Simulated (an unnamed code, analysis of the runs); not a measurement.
# Scatterers in a linear Co chain, part 5 of 7

Wanted: T(E), conductance and thermopower of the chain with each of a few defects.

unnamed code; DFT RPBE, plane waves, PAW; relaxation of a chain's period (the session's first sound run).

So far, conductance of the junction (G₀): step 4 (transmission between the leads, 14 atoms) 2.44. Also conductance of the lead as this run defines it (G₀): step 3 (the perfect wire) 2.50.

## Step 7: Transmission between the leads, 15 atoms

This step: DFT RPBE, plane waves, PAW; transmission of a junction in a chain (unnamed code).

The transmission is computed for this geometry in the same way.

Contents of input.yaml:

```yaml
crystal:
  lattice:
    - [7.5, 0.0, 0.0]
    - [0.0, 7.5, 0.0]
    - [0.0, 0.0, 32.3043639821]
  atoms:
    - { symbol: Co, position: [0.5, 0.5, 0.0], spin: 2.1 }
    - { symbol: Co, position: [0.5, 0.5, 0.070014786], spin: 2.1 }
    - { symbol: Co, position: [0.5, 0.5, 0.140029573], spin: 2.1 }
    - { symbol: Co, position: [0.5, 0.5, 0.210044359], spin: 2.1 }
    - { symbol: Co, position: [0.5, 0.5, 0.2777365416], spin: 2.07 }
    - { symbol: Co, position: [0.5, 0.5, 0.3471234381], spin: 2.04 }
    - { symbol: Co, position: [0.5, 0.5, 0.4170352493], spin: 2.11 }
    - { symbol: Co, position: [0.5, 0.5, 0.4830693268], spin: 1.77 }
    - { symbol: Co, position: [0.5, 0.5, 0.5852029684], spin: 1.77 }
    - { symbol: Co, position: [0.5, 0.5, 0.651157153], spin: 2.11 }
    - { symbol: Co, position: [0.5, 0.5, 0.7214755609], spin: 2.04 }
    - { symbol: Co, position: [0.5, 0.5, 0.789955641], spin: 2.1 }
    - { symbol: Co, position: [0.5, 0.5, 0.859970427], spin: 2.1 }
    - { symbol: Co, position: [0.5, 0.5, 0.929985214], spin: 2.1 }
    - { symbol: H, position: [0.5, 0.5, 0.5341332167] }
magnetization:
  spin_polarized: true
kpoints:
  mp_grid: { grid: [1, 1, 4] }
scf:
  occupations: { method: fermi_dirac, width: 0.05 }
hamiltonian:
  xc: rpbe
output:
  transmission:
    e_range: [-2, 2]
    de: 0.035
    kmesh: [1, 1]
    reduced_basis: true
    leads: [[13, 0]]
  dos: { projected: true, e_range: [-4, 3] }
  write_potential: true
  write_density: true
  volumetric_format: npy
```

Command:

```
$ dft run input.yaml --threads 4 --pin off --max-ram 8192MiB --backend cpu --events-out ev --progress --plain --runs-dir out
```

Numbers of over 12 decimals in the logs are rounded to 6 here.

Output:

```text
[...]
Crystal: 15 atoms, lattice volume = 1817.120 Å³
Basis set: ecut = 420 eV, 35539 PW (Γ)
Bands: 161, of which v1, the nominal top of the filled ones, is band 120 counted from 1 (119 counted from 0)
Symmetry: 8 space group operations
[...]
k-points: 3 of 4 (time reversal used)
[...]
Starting moments: Σ|m| = 28.61 μB on 14 of 15 sites
[...]
SCF iter   1: F=—  HF=-71797.352988 eV  |F-HF|=—  |Δ(HF+E_count)|=         —  Δρ=3.42e-2 (↑3.42e-2 ↓1.19e-2)  dr2=2.16e1  dr2_m=6.30e0  M=33.010 μB ∫|m|=33.208 μB  β_m=0.30  ethr=3.10e-3  ⟨swp⟩=7.8  Hψ=4017  notcnv=0  defer=11
[...]
SCF iter  18: F=-71812.398352 eV  HF=-71812.398353 eV  |F-HF|=2.83e-8  |Δ(HF+E_count)|=   7.84e-9  Δρ=1.24e-6 (↑3.12e-7 ↓1.24e-6)  dr2=3.13e-8  dr2_m=5.68e-9  M=31.328 μB ∫|m|=32.044 μB  ethr=4.18e-11  ⟨swp⟩=14.2  Hψ=4177  notcnv=0
SCF 1 converged in 18 iterations: F = -71812.398352 eV  dr2 = 3.13e-8
[...]
transmission: 80 of 480 steps passed
transmission: 120 of 480 steps passed
[...]
transmission: 480 of 480 steps passed
Symmetry: 4 space group operations
[...]
SCF iter  21: F=-71812.432644 eV  HF=-71812.432644 eV  |F-HF|=2.82e-9  |Δ(HF+E_count)|=  1.46e-11  Δρ=1.77e-7 (↑7.79e-8 ↓1.77e-7)  dr2=3.02e-9  dr2_m=1.40e-10  M=31.320 μB ∫|m|=32.049 μB  ethr=1.25e-12  ⟨swp⟩=1.0  Hψ=2727  notcnv=0
SCF 2 converged in 21 iterations: F = -71812.432644 eV  dr2 = 3.02e-9
[...]
SCF iter   2: F=-71812.432644 eV  HF=-71812.432644 eV  |F-HF|=2.21e-9  |Δ(HF+E_count)|=  5.82e-11  Δρ=1.69e-7 (↑6.73e-8 ↓1.69e-7)  dr2=2.35e-9  dr2_m=1.11e-10  M=31.320 μB ∫|m|=32.049 μB  ethr=1.26e-12  ⟨swp⟩=7.5  Hψ=2990  notcnv=0
SCF 3 converged in 2 iterations: F = -71812.432644 eV  dr2 = 2.35e-9
transmission: 80 of 480 steps passed
transmission: 120 of 480 steps passed
[...]
transmission: 480 of 480 steps passed
[...]
SCF iter   4: F=—  HF=-71812.432229 eV  |F-HF|=—  |Δ(HF+E_count)|=   2.20e-3  Δρ=1.10e-4 (↑2.74e-5 ↓1.10e-4)  dr2=9.41e-4  dr2_m=4.68e-5  M=31.318 μB ∫|m|=32.045 μB  ethr=4.18e-7  ⟨swp⟩=1.0  Hψ=2748  notcnv=0
[...]
SCF converged after 2 iterations
Stability not told: the SCF's own minimisation came to no verdict on its close; the lowest value that the minimisation read is 2.6e-2 (residual 1.6e-1): no lower mode is shown, and none is ruled out
Magnetization: 31.3196 μB (135.1598 up, 103.8402 down)
Absolute magnetization: 32.0498 μB (∫|ρ↑−ρ↓|, with the PAW one-centre terms)
[...]
Per-site moments (μB) at R_I (Å): [(2.101473, 0.932986), (2.103532, 0.932986), (2.071680, 0.932986), (2.081251, 0.902036), (2.067108, 0.902036), (2.037579, 0.924619), (2.108833, 0.879940), (1.762697, 0.680454), (1.764953, 0.680533), (2.104826, 0.878876), (2.034136, 0.912535), (2.076239, 0.912535), (2.105053, 0.932986), (2.077861, 0.932986), (-0.014360, 0.680454)]
Free energy (F): -71812.432644 eV
[...]
Internal energy: -71812.336764 eV  (E = F + TS)
E sigma→0 (E₀):  -71812.384704 eV
Entropy (-TS):   -0.095881 eV (-6.392 meV/atom)
Fermi energy:    -2.257297 eV
[...]
--- Band table (eV; the first three rows and the last of 6) ---
  k-point 0 ↑: bands = [... 116 lower, -3.9078, -3.9021, -3.8946, -3.8900, -3.8750, -3.8750, -3.7323, -3.7114, ... 37 higher]
  k-point 1 ↑: bands = [... 116 lower, -3.9078, -3.9021, -3.8946, -3.8900, -3.8496, -3.8496, -3.8033, -3.6706, ... 37 higher]
  k-point 2 ↑: bands = [... 116 lower, -3.9078, -3.9021, -3.8946, -3.8900, -3.8256, -3.8256, -3.8132, -3.6825, ... 37 higher]
  k-point 2 ↓: bands = [... 116 lower, -1.6254, -1.6135, -1.5572, -1.5415, -1.5339, -1.5263, -1.5064, -1.5004, ... 37 higher]
--- Transmission ---
  basis      : 497 plane waves across, 40 finite elements along
  points     : 1, standing for a mesh of 1 x 1
[...]
filled         : 9.3 meV over the level at which it is neutral
    channels       : 1.000000e0 up, 4.000000e0 down
[...]
junction   : crystal 0 to crystal 0, 0.44 to 30.48 Å
    transmission   : 5.025758e-1 up, 7.254423e-1 down
[...]
conductance    : 8.5198e13 S/m² at 300 K (8.5249e13 on every other energy)
[...]
resistance     : 7.5980e-3 Ω µm² beyond half of each lead's own
```

The job ended after 14 min (4 threads of INTEL XEON PLATINUM 8581C at 2.30GHz (Emerald Rapids), shared host; peak memory 5.6 GiB; 52 min of CPU time).

This step gave:

- energy at zero smearing: -71812.3847 eV
- total moment: 31.32 μB
- absolute moment: 32.05 μB
- transmission at the energy nearest the Fermi level, spin up: 0.5026
- transmission at the energy nearest the Fermi level, spin down: 0.7254
- step of the lead's Hamiltonian: 32.8 meV
- conductance of the junction: 0.6185 G₀

The transmission by energy, zero at the Fermi level:

```csv
energy (eV),spin up,spin down
-2.000,1.13,0.362
-1.895,1.53,0.364
-1.790,1.27,0.375
-1.615,1.10,0.406
-1.405,1.06,0.649
-1.195,0.888,0.538
-0.985,0.578,0.595
-0.810,0.557,0.517
-0.600,0.529,0.552
-0.390,0.507,0.590
-0.215,0.499,0.633
-0.005,0.503,0.725
0.205,0.513,1.02
0.415,0.522,1.57
0.450,0.523,1.58
0.590,0.524,1.25
0.800,0.516,1.02
1.010,0.501,0.983
1.185,0.484,0.441
1.395,0.461,0.390
1.605,0.438,0.369
1.815,0.415,0.348
```

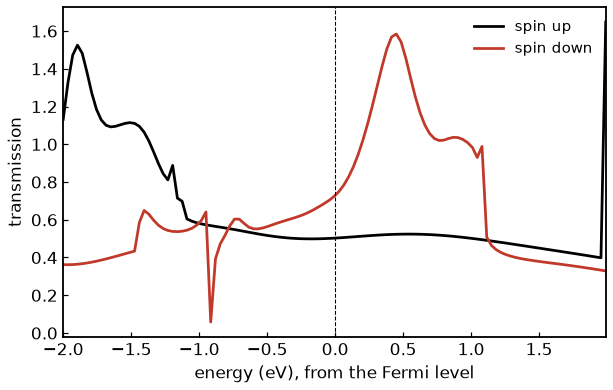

Transmission against energy.

The open channels of the lead by energy, zero at the Fermi level:

```csv
energy (eV),spin up,spin down
-2.000,5,1
-1.510,5,1
-0.985,1,3
-0.495,1,5
-0.005,1,4
0.485,1,5
1.010,1,5
1.500,1,1
```

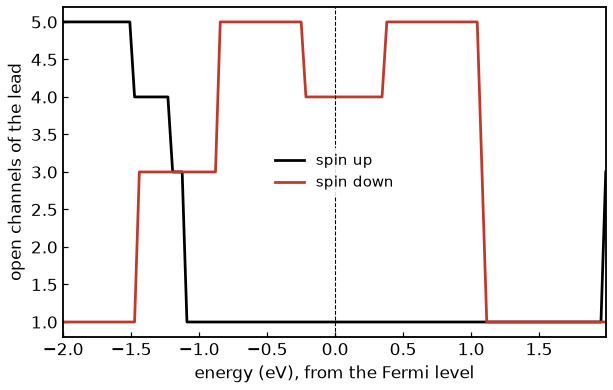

Open channels of the lead against energy.

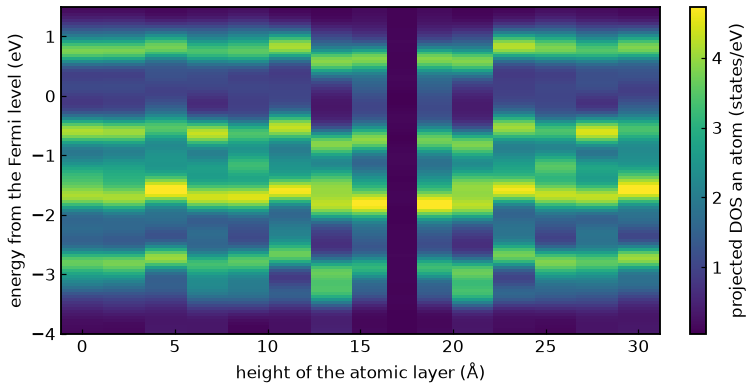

Projected DOS an atom over height of the atomic layer and energy from the Fermi level. Layers: Co Co Co Co Co Co Co Co H Co Co Co Co Co Co (hydrogen named only where alone); broadened by a Gaussian of 0.15 eV, since few k-points sample the long cell.

The conductance is 0.619 G₀, with 1 spin-up and 4 spin-down channels open in the lead. The lead's Hamiltonian steps by 32.8 meV, which the program calls too much for a lead.

## Step 8: Conductance and thermopower from T(E), 15 atoms

This step: Landauer integrals over the computed T(E), interpolated linearly between its energies (analysis of the runs above).

This step gave:

- conductance at 300 K, interpolated from T(E): 0.6188 G₀
- thermopower at 300 K: -4.668 μV/K
- Lorenz number over L0: 1.012
- spin polarisation of the transmission: -18.37 %

T(E) held rigid; rough near sharp steps of T(E). Table of conductance at 300 K by shift of the leads' level:

| shift of the leads' level (eV) | conductance at 300 K (G₀) |
| --- | --- |
| -1.50 | 0.781 |
| -1.25 | 0.702 |
| -1.00 | 0.569 |
| -0.75 | 0.561 |
| -0.50 | 0.541 |
| -0.25 | 0.562 |
| 0.00 | 0.619 |
| 0.25 | 0.830 |
| 0.50 | 1.00 |
| 0.75 | 0.777 |
| 1.00 | 0.739 |
| 1.25 | 0.449 |
| 1.50 | 0.414 |

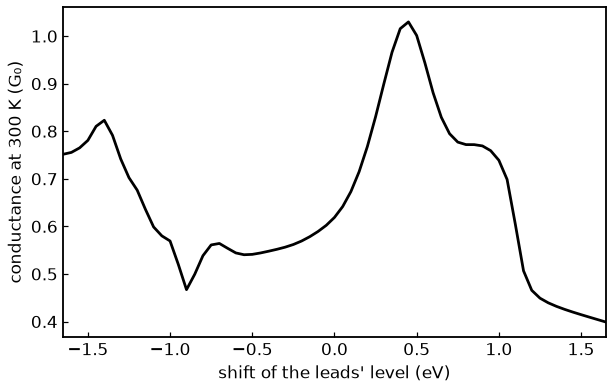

Conductance at 300 K against shift of the leads' level.

T(E) held rigid; rough near sharp steps of T(E). Table of thermopower at 300 K by shift of the leads' level:

```csv
shift of the leads' level (eV),thermopower at 300 K (μV/K)
-1.50,-4.05
-1.25,6.59
-1.00,6.57
-0.75,-3.41
-0.50,-0.506
-0.25,-1.68
0.00,-4.67
0.25,-11.6
0.50,6.35
0.75,2.16
1.00,5.97
1.25,4.39
1.50,1.87
```

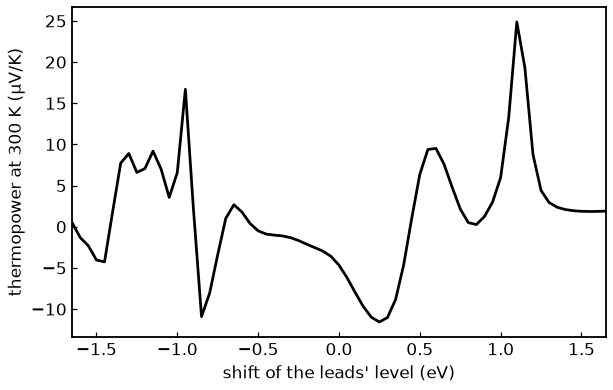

Thermopower at 300 K against shift of the leads' level.

The two levels move by half the bias each and T(E) is held rigid. Current from the zero-bias T(E) against bias:

```
bias (V)  current from the zero-bias T(E) (μA)
   0.000                                     0
   0.100                                  4.80
   0.200                                  9.65
   0.300                                  14.6
   0.400                                  19.7
   0.500                                  25.0
   0.600                                  30.5
   0.700                                  36.2
   0.800                                  42.2
   0.900                                  48.3
   1.000                                  54.4
   1.100                                  60.2
   1.200                                  65.9
   1.300                                  71.3
   1.400                                  76.6
   1.500                                  81.8
   1.600                                  87.0
   1.700                                  92.0
   1.800                                  96.8
   1.900                                   102
   2.000                                   107
```

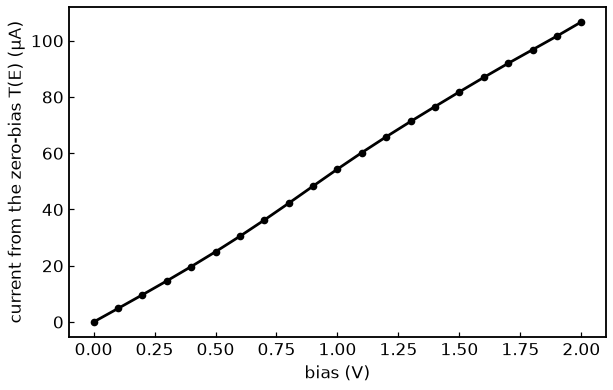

Current from the zero-bias T(E) against bias.

The thermopower is -4.67 μV/K. The Lorenz ratio is 1.01, where the Wiedemann-Franz law gives 1. Moving the level by up to 0.1 eV either way gives -8.0 to -3.0 μV/K.

(Part 5 of 7 ends here.)

[Logs are printed without paths, hosts, clocks, repeated set-up lines and the standing remarks that a program may print on its own settings, such as how far it seeks lower states.]

[Hosts, paths, dates, database ids (printed as entryN), source tags and the programs' standing remarks are cut or masked in the printed files.]
